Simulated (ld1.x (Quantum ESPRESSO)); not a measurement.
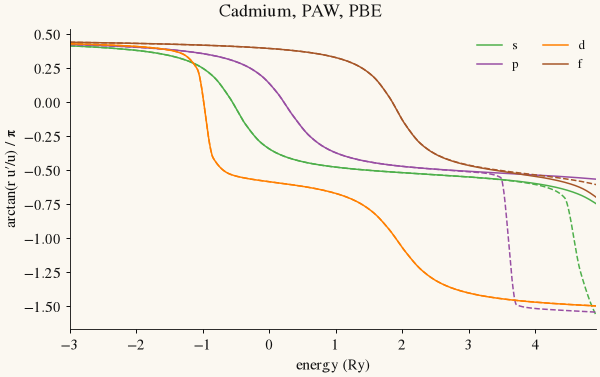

*Unwrapped phase arctan(r u′/u) in units of π against energy, all-electron (solid) and pseudo (dashed); the pseudo phase is matched to the all-electron one at the reference energy. Here u = r R(r). A near-vertical step is a level narrower than the spacing of the points behind the curves.*

- Range over which the phases agree within 0.05 rad: s: up to about 4.2 Ry; p: up to about 3.4 Ry; d: over the whole range drawn; f: up to about 4.2 Ry.
- First channel to depart above its reference energy: the p channel: its phase error passes 0.05 rad 3.5 Ry above its reference energy, against 4.2 Ry for f.

# Pseudopotential generation: Cd (part 1 of 2)

- system: cadmium (Cd, Z = 48), core [Kr], reference valence 4d10 5s2 5p0, valence charge 12.
- method: PAW potential, PBE, scalar-relativistic, made with ld1.x (Quantum ESPRESSO) 7.5

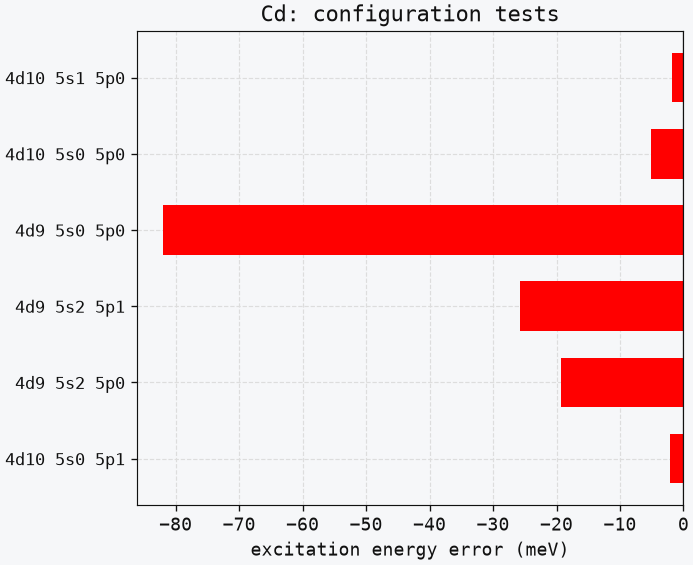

*Errors, all-electron minus pseudo, of the energies of valence configurations relative to the unpolarised reference 4d10 5s2 5p0. Not all tests gave a result: 1 of 7 tests not solved.*

- Worst configuration: 4d9 5s0 5p0 (charge +3): the error is -82 meV on an all-electron energy of +64.41 eV relative to the reference, or 0.13 %.
- Configurations within 10 meV and within 50 meV: 3 and 5 of 6.
- Errors in meV: 4d10 5s1 5p0: -1.9; 4d10 5s0 5p0: -5.1; 4d9 5s0 5p0: -82; 4d9 5s2 5p1: -26; 4d9 5s2 5p0: -19; 4d10 5s0 5p1: -2.2.

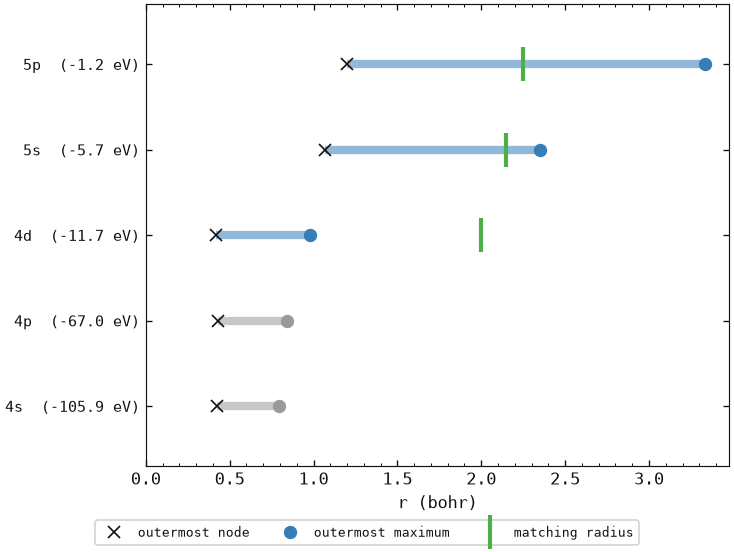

*Outer shells of the all-electron reference atom: each bar runs from the outermost node (or the nucleus) to the outermost maximum of u(r); the tick is the radius chosen for the pseudo-wave. Shells without a tick have no pseudo-wave of their own. Levels, nodes and maxima are from ld1.x, scalar-relativistic.*

- Radii against the shells: 4d: 2.00 bohr, outside the maximum; 5s: 2.15 bohr, between node and maximum; 5p: 2.25 bohr, between node and maximum.

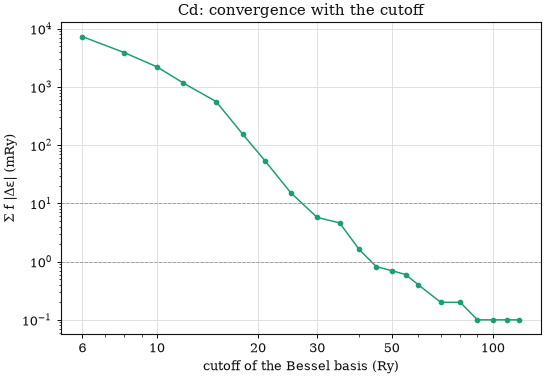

*The pseudo-atom Hamiltonian at the reference potential is diagonalised in spherical Bessel functions (20 bohr box) up to the cutoff. Curve: occupation-weighted sum of the valence levels' distances from their values at 400 Ry.*

- Cutoffs for 10 and 1 mRy in the occupation-weighted sum of levels: 30 Ry and 45 Ry, on the ladder of cutoffs that was run.
- Error at 6 Ry: about 7300 mRy.

These pictures come from the run below.

### Input file
```
 &input
   title='Cd', zed=48., rel=1, dft='PBE', iswitch=3,
   config='[Kr] 4d10 4f-2 5s2 5p0',
   nld=4, rlderiv=2.60, eminld=-3.0, emaxld=5.0, deld=0.02
 /
 &inputp
   pseudotype=3, lpaw=.true., tm=.true., lloc=-1, rcloc=2.35,
   nlcc=.true., new_core_ps=.true., rcore=1.85,
   which_augfun='PSQ', rmatch_augfun_nc=.true.,
   file_pseudopw='Cd.UPF', file_wfcaegen='ae.wfc', file_wfcncgen='nc.wfc', file_beta='beta', file_chi='chi', file_wfcusgen='us.wfc'
 /
8
5S  1  0   2.00   0.00  1.60  2.15  0.0
5S  1  0   0.00   1.92  1.60  2.15  0.0
5P  2  1   0.00   0.00  2.00  2.25  0.0
5P  2  1   0.00   1.90  2.00  2.25  0.0
4D  3  2  10.00   0.00  1.50  2.00  0.0
4D  3  2   0.00   0.10  1.50  2.00  0.0
4F  4  3  -2.00   0.05  1.90  2.40  0.0
4F  4  3  -2.00   1.25  1.90  2.40  0.0
 &test
   configts(1)='4d10 5s2 5p0'
 /
```

### Input of the test run
```
 &input
   title='Cd', zed=48., rel=1, dft='PBE', iswitch=2,
   config='[Kr] 4d10 4f-2 5s2 5p0'
 /
 &test
   file_pseudo='Cd.UPF', nconf=8,
   configts(1)='4d10 5s2 5p0',
   configts(2)='4d10 5s1 5p0',
   configts(3)='4d10 5s0 5p0',
   configts(4)='4d9 5s0 5p0',
   configts(5)='4d8 5s0 5p0',
   configts(6)='4d9 5s2 5p1',
   configts(7)='4d9 5s2 5p0',
   configts(8)='4d10 5s0 5p1'
 /
```

Run as:
```bash
ld1.x < Cd.in > Cd.out
```

### Output
```
     Program LD1 v.7.5
     --------------------------- All-electron run ----------------------------

     Cd
     scalar relativistic calculation

     atomic number is 48.00
     dft =PBE   lsd =0 sic =0 latt =0  beta=0.20 tr2=1.0E-14
     Exchange-correlation= PBE
                           (   1   4   3   4   0   0   0)
     mesh =1239 r(mesh) =  99.86297 a.u. xmin = -7.00 dx = 0.01250
     1 Ry =  13.60569312 eV, c = 137.03599908

     n l     nl                  e(Ry)          e(Ha)          e(eV)
     1 0     1S 1( 2.00)     -1949.6083      -974.8042    -26525.7728
     2 0     2S 1( 2.00)      -289.4416      -144.7208     -3938.0529
     2 1     2P 1( 6.00)      -259.7080      -129.8540     -3533.5072
     3 0     3S 1( 2.00)       -53.9458       -26.9729      -733.9697
     3 1     3P 1( 6.00)       -44.1926       -22.0963      -601.2706
     4 0     4S 1( 2.00)        -7.7848        -3.8924      -105.9175
     4 1     4P 1( 6.00)        -4.9220        -2.4610       -66.9671
     3 2     3D 1(10.00)       -28.9318       -14.4659      -393.6377
     4 2     4D 1(10.00)        -0.8624        -0.4312       -11.7329
     5 0     5S 1( 2.00)        -0.4159        -0.2080        -5.6592
     5 1     5P 1( 0.00)        -0.0870        -0.0435        -1.1835

     final scf error:  7.0E-15 reached in  26 iterations

     Etot =  -11189.313619 Ry,   -5594.656809 Ha, -152238.367353 eV

     Ekin =   11643.488319 Ry,    5821.744159 Ha,  158417.728944 eV
     Encl =  -27054.241347 Ry,  -13527.120673 Ha, -368091.705440 eV
     Eh   =    4530.042769 Ry,    2265.021385 Ha,   61634.371750 eV
     Exc  =    -308.603360 Ry,    -154.301680 Ha,   -4198.762607 eV

     normalization and overlap integrals

     s(1S/1S) =  1.000000  <r> =   0.0304  <r2> =    0.0012  r(max) =   0.0196
     s(2S/2S) =  1.000000  <r> =   0.1317  <r2> =    0.0204  r(max) =   0.1112
     s(2P/2P) =  1.000000  <r> =   0.1149  <r2> =    0.0161  r(max) =   0.0888
     s(3S/3S) =  1.000000  <r> =   0.3583  <r2> =    0.1468  r(max) =   0.3259
     s(3P/3P) =  1.000000  <r> =   0.3571  <r2> =    0.1480  r(max) =   0.3178
     s(4S/4S) =  1.000000  <r> =   0.8791  <r2> =    0.8757  r(max) =   0.7916
     s(4P/4P) =  1.000000  <r> =   0.9602  <r2> =    1.0567  r(max) =   0.8427
     s(3D/3D) =  1.000000  <r> =   0.3347  <r2> =    0.1333  r(max) =   0.2668
     s(4D/4D) =  1.000000  <r> =   1.2895  <r2> =    2.0329  r(max) =   0.9790
     s(5S/5S) =  1.000000  <r> =   2.8995  <r2> =    9.7602  r(max) =   2.3486
     s(5P/5P) =  1.000000  <r> =   4.5624  <r2> =   25.1869  r(max) =   3.3328

     ------------------------ End of All-electron run ------------------------

     --------------------- Generating PAW atomic setup --------------------

      Generating local potential from pseudized AE potential:
      Matching radius rcloc =   2.3500

      Local pseudo, rcloc= 2.349 Estimated cut-off energy=     4.51 Ry

      Computing core charge for nlcc:

       r > 1.85 : true rho core
      Core charge pseudized with two Bessel functions
      Integrated core pseudo-charge :   4.44
      Wfc-us  5S rcutus= 2.125  Estimated cut-off energy=     9.51 Ry
      Wfc-us  5S rcutus= 2.125  Estimated cut-off energy=    13.32 Ry
      Wfc-us  5P rcutus= 2.234  Estimated cut-off energy=    14.03 Ry
      Wfc-us  5P rcutus= 2.234  Estimated cut-off energy=    16.79 Ry
      Wfc-us  4D rcutus= 2.021  Estimated cut-off energy=    29.10 Ry
      Wfc-us  4D rcutus= 2.021  Estimated cut-off energy=    47.16 Ry
      Wfc-us  4F rcutus= 2.408  Estimated cut-off energy=    23.98 Ry
      Wfc-us  4F rcutus= 2.408  Estimated cut-off energy=    25.07 Ry

     Required augmentation: PSQ   radius:    2.400000

     Q pseudized with Bessel functions
     Expected ecutrho=     260.0956 due to l1=  2   l2=  3

     Estimated PAW energy = -381.832742 Ryd

     The PAW screened D coefficients
     0.47106     0.60665     0.00000     0.00000     0.00000     0.00000
     0.00000     0.00000
     0.60665     0.79011     0.00000     0.00000     0.00000     0.00000
     0.00000     0.00000
     0.00000     0.00000     0.08687     0.19886     0.00000     0.00000
     0.00000     0.00000
     0.00000     0.00000     0.19886     0.44377     0.00000     0.00000
     0.00000     0.00000
     0.00000     0.00000     0.00000     0.00000    -1.89774    -1.28118
     0.00000     0.00000
     0.00000     0.00000     0.00000     0.00000    -1.28118    -1.27141
     0.00000     0.00000
     0.00000     0.00000     0.00000     0.00000     0.00000     0.00000
    -0.04388    -0.05376
     0.00000     0.00000     0.00000     0.00000     0.00000     0.00000
    -0.05376    -0.05534

     The PAW descreened D coefficients (US)
     0.51539     0.60726     0.00000     0.00000     0.00000     0.00000
     0.00000     0.00000
     0.60726     0.72033     0.00000     0.00000     0.00000     0.00000
     0.00000     0.00000
     0.00000     0.00000     0.16822     0.29555     0.00000     0.00000
     0.00000     0.00000
     0.00000     0.00000     0.29555     0.50343     0.00000     0.00000
     0.00000     0.00000
     0.00000     0.00000     0.00000     0.00000     0.56958     1.93013
     0.00000     0.00000
     0.00000     0.00000     0.00000     0.00000     1.93013    -0.69168
     0.00000     0.00000
     0.00000     0.00000     0.00000     0.00000     0.00000     0.00000
    -0.01359     0.45718
     0.00000     0.00000     0.00000     0.00000     0.00000     0.00000
     0.45718     0.11244

     ------------------- End of pseudopotential generation -------------------

     --------------------------- All-electron run ----------------------------

     Cd
     scalar relativistic calculation

     atomic number is 48.00
     dft = SLA  PW   PBX  PBC   lsd =0 sic =0 latt =0  beta=0.20 tr2=1.0E-14
     Exchange-correlation=  SLA  PW   PBX  PBC
                           (   1   4   3   4   0   0   0)
     mesh =1239 r(mesh) =  99.86297 a.u. xmin = -7.00 dx = 0.01250
     1 Ry =  13.60569312 eV, c = 137.03599908

     n l     nl                  e(Ry)          e(Ha)          e(eV)
     1 0     1S 1( 2.00)     -1949.6083      -974.8042    -26525.7728
     2 0     2S 1( 2.00)      -289.4416      -144.7208     -3938.0529
     2 1     2P 1( 6.00)      -259.7080      -129.8540     -3533.5072
     3 0     3S 1( 2.00)       -53.9458       -26.9729      -733.9697
     3 1     3P 1( 6.00)       -44.1926       -22.0963      -601.2706
     4 0     4S 1( 2.00)        -7.7848        -3.8924      -105.9175
     4 1     4P 1( 6.00)        -4.9220        -2.4610       -66.9671
     3 2     3D 1(10.00)       -28.9318       -14.4659      -393.6377
     4 2     4D 1(10.00)        -0.8624        -0.4312       -11.7329
     5 0     5S 1( 2.00)        -0.4159        -0.2080        -5.6592
     5 1     5P 1( 0.00)        -0.0870        -0.0435        -1.1835

     final scf error:  7.0E-15 reached in  26 iterations

     Etot =  -11189.313619 Ry,   -5594.656809 Ha, -152238.367353 eV

     Ekin =   11643.488319 Ry,    5821.744159 Ha,  158417.728944 eV
     Encl =  -27054.241347 Ry,  -13527.120673 Ha, -368091.705440 eV
     Eh   =    4530.042769 Ry,    2265.021385 Ha,   61634.371750 eV
     Exc  =    -308.603360 Ry,    -154.301680 Ha,   -4198.762607 eV

     normalization and overlap integrals

     s(1S/1S) =  1.000000  <r> =   0.0304  <r2> =    0.0012  r(max) =   0.0196
     s(2S/2S) =  1.000000  <r> =   0.1317  <r2> =    0.0204  r(max) =   0.1112
     s(2P/2P) =  1.000000  <r> =   0.1149  <r2> =    0.0161  r(max) =   0.0888
     s(3S/3S) =  1.000000  <r> =   0.3583  <r2> =    0.1468  r(max) =   0.3259
     s(3P/3P) =  1.000000  <r> =   0.3571  <r2> =    0.1480  r(max) =   0.3178
     s(4S/4S) =  1.000000  <r> =   0.8791  <r2> =    0.8757  r(max) =   0.7916
     s(4P/4P) =  1.000000  <r> =   0.9602  <r2> =    1.0567  r(max) =   0.8427
     s(3D/3D) =  1.000000  <r> =   0.3347  <r2> =    0.1333  r(max) =   0.2668
     s(4D/4D) =  1.000000  <r> =   1.2895  <r2> =    2.0329  r(max) =   0.9790
     s(5S/5S) =  1.000000  <r> =   2.8995  <r2> =    9.7602  r(max) =   2.3486
     s(5P/5P) =  1.000000  <r> =   4.5624  <r2> =   25.1869  r(max) =   3.3328

     ------------------------ End of All-electron run ------------------------

     Computing logarithmic derivative in   2.61188
     Computing logarithmic derivative in   2.61188
     Computing the partial wave expansion
     R is outside the sphere for l=    0 j= 0.00
     R is outside the sphere for l=    0 j= 0.00
     R is outside the sphere for l=    1 j= 0.00
     R is outside the sphere for l=    1 j= 0.00
     R is outside the sphere for l=    2 j= 0.00
     R is outside the sphere for l=    2 j= 0.00
     R is outside the sphere for l=    3 j= 0.00
     R is outside the sphere for l=    3 j= 0.00

     ---------------------- Testing the pseudopotential ----------------------

     Cd
     scalar relativistic calculation

     atomic number is 48.00   valence charge is 12.00
     dft = SLA  PW   PBX  PBC   lsd =0 sic =0 latt =0  beta=0.20 tr2=1.0E-14
     mesh =1239 r(mesh) =  99.86297 xmin = -7.00 dx = 0.01250

     n l     nl             e AE (Ry)        e PS (Ry)    De AE-PS (Ry)
     3 2     4D   1(10.00)       -0.86235       -0.86235        0.00000
     1 0     5S   1( 2.00)       -0.41595       -0.41595        0.00000
     2 1     5P   1( 0.00)       -0.08698       -0.08698       -0.00000

     eps = 1.2E-16  iter =  6

     Etot =  -11189.313619 Ry,   -5594.656809 Ha, -152238.367353 eV
     Etotps =  -381.832747 Ry,    -190.916374 Ha,   -5195.099185 eV

     Ekin =     187.450771 Ry,      93.725385 Ha,    2550.397662 eV
     Encl =    -348.406132 Ry,    -174.203066 Ha,   -4740.306919 eV
     Ehrt =      87.725972 Ry,      43.862986 Ha,    1193.572649 eV
     Ecxc =    -308.603357 Ry,    -154.301679 Ha,   -4198.762577 eV
     (Ecc =      -5.166206 Ry,      -2.583103 Ha,     -70.289812 eV)

     ---------------------- End of pseudopotential test ----------------------
```

### Output of the test run (extracts)
```
     ---------------------- Testing the pseudopotential ----------------------

     Cd
     scalar relativistic calculation

     atomic number is 48.00   valence charge is 12.00
     dft =SLA  PW   PBX  PBC   lsd =0 sic =0 latt =0  beta=0.20 tr2=1.0E-14
     mesh =1239 r(mesh) =  99.86297 xmin = -7.00 dx = 0.01250

     n l     nl             e AE (Ry)        e PS (Ry)    De AE-PS (Ry)
     3 2     4D   1(10.00)       -0.86235       -0.86235        0.00000
     1 0     5S   1( 2.00)       -0.41595       -0.41595        0.00000
     2 1     5P   1( 0.00)       -0.08698       -0.08698       -0.00000

     eps = 3.0E-17  iter =  6

     Etot =  -11189.313619 Ry,   -5594.656809 Ha, -152238.367353 eV
     Etotps =  -381.832747 Ry,    -190.916374 Ha,   -5195.099185 eV

     Ekin =     187.450771 Ry,      93.725385 Ha,    2550.397661 eV
     Encl =    -348.406132 Ry,    -174.203066 Ha,   -4740.306918 eV
     Ehrt =      87.725972 Ry,      43.862986 Ha,    1193.572649 eV
     Ecxc =    -308.603357 Ry,    -154.301679 Ha,   -4198.762577 eV
     (Ecc =      -5.166206 Ry,      -2.583103 Ha,     -70.289812 eV)

     ---------------------- End of pseudopotential test ----------------------

     ---------------------- Testing the pseudopotential ----------------------

     Cd
     scalar relativistic calculation

     atomic number is 48.00   valence charge is 12.00
     dft =SLA  PW   PBX  PBC   lsd =0 sic =0 latt =0  beta=0.20 tr2=1.0E-14
     mesh =1239 r(mesh) =  99.86297 xmin = -7.00 dx = 0.01250

     n l     nl             e AE (Ry)        e PS (Ry)    De AE-PS (Ry)
     3 2     4D   1(10.00)       -1.50745       -1.50585       -0.00161
     1 0     5S   1( 1.00)       -0.95974       -0.95975        0.00001
     2 1     5P   1( 0.00)       -0.54202       -0.54206        0.00004

     eps = 3.0E-15  iter = 14

     Etot =  -11188.632128 Ry,   -5594.316064 Ha, -152229.095197 eV
     Etotps =  -381.151120 Ry,    -190.575560 Ha,   -5185.825172 eV
     dEtot_ae =       0.681491 Ry
     dEtot_ps =       0.681627 Ry,   Delta E=      -0.000136 Ry

     Ekin =     187.143132 Ry,      93.571566 Ha,    2546.212021 eV
     Encl =    -340.436351 Ry,    -170.218175 Ha,   -4631.872514 eV
     Ehrt =      80.343174 Ry,      40.171587 Ha,    1093.124573 eV
     Ecxc =    -308.201075 Ry,    -154.100538 Ha,   -4193.289253 eV
     (Ecc =      -5.166206 Ry,      -2.583103 Ha,     -70.289812 eV)

     ---------------------- End of pseudopotential test ----------------------

     ---------------------- Testing the pseudopotential ----------------------

     Cd
     scalar relativistic calculation

     atomic number is 48.00   valence charge is 12.00
     dft =SLA  PW   PBX  PBC   lsd =0 sic =0 latt =0  beta=0.20 tr2=1.0E-14
     mesh =1239 r(mesh) =  99.86297 xmin = -7.00 dx = 0.01250

     n l     nl             e AE (Ry)        e PS (Ry)    De AE-PS (Ry)
     3 2     4D   1(10.00)       -2.23756       -2.23507       -0.00248
     1 0     5S   1( 0.00)       -1.56658       -1.56669        0.00011
     2 1     5P   1( 0.00)       -1.07267       -1.07279        0.00012

     eps = 2.6E-15  iter = 13

     Etot =  -11187.373385 Ry,   -5593.686692 Ha, -152211.969123 eV
     Etotps =  -379.892135 Ry,    -189.946068 Ha,   -5168.695810 eV
     dEtot_ae =       1.940234 Ry
     dEtot_ps =       1.940612 Ry,   Delta E=      -0.000378 Ry

     Ekin =     186.140815 Ry,      93.070408 Ha,    2532.574808 eV
     Encl =    -330.892385 Ry,    -165.446192 Ha,   -4502.020242 eV
     Ehrt =      72.612383 Ry,      36.306191 Ha,     987.941800 eV
     Ecxc =    -307.752948 Ry,    -153.876474 Ha,   -4187.192175 eV
     (Ecc =      -5.166206 Ry,      -2.583103 Ha,     -70.289812 eV)

     ---------------------- End of pseudopotential test ----------------------

     ---------------------- Testing the pseudopotential ----------------------

     Cd
     scalar relativistic calculation

     atomic number is 48.00   valence charge is 12.00
     dft =SLA  PW   PBX  PBC   lsd =0 sic =0 latt =0  beta=0.20 tr2=1.0E-14
     mesh =1239 r(mesh) =  99.86297 xmin = -7.00 dx = 0.01250

     n l     nl             e AE (Ry)        e PS (Ry)    De AE-PS (Ry)
     3 2     4D   1( 9.00)       -3.36791       -3.38473        0.01681  !
     1 0     5S   1( 0.00)       -2.37125       -2.37697        0.00572  !
     2 1     5P   1( 0.00)       -1.77919       -1.78196        0.00277

     eps = 5.5E-15  iter = 24

     Etot =  -11184.579779 Ry,   -5592.289889 Ha, -152173.960183 eV
     Etotps =  -377.092878 Ry,    -188.546439 Ha,   -5130.609975 eV
     dEtot_ae =       4.733840 Ry
     dEtot_ps =       4.739870 Ry,   Delta E=      -0.006030 Ry

     Ekin =     179.701241 Ry,      89.850620 Ha,    2444.959937 eV
     Encl =    -311.834559 Ry,    -155.917279 Ha,   -4242.725309 eV
     Ehrt =      61.451844 Ry,      30.725922 Ha,     836.094932 eV
     Ecxc =    -306.411404 Ry,    -153.205702 Ha,   -4168.939535 eV
     (Ecc =      -5.166206 Ry,      -2.583103 Ha,     -70.289812 eV)

     ---------------------- End of pseudopotential test ----------------------
```

(Continued in part 2.) Outcome of the run: generated, with a spurious state above the valence levels.

Time and hardware: the calculation behind this took 2.4 s of wall time on one thread (processor not recorded).
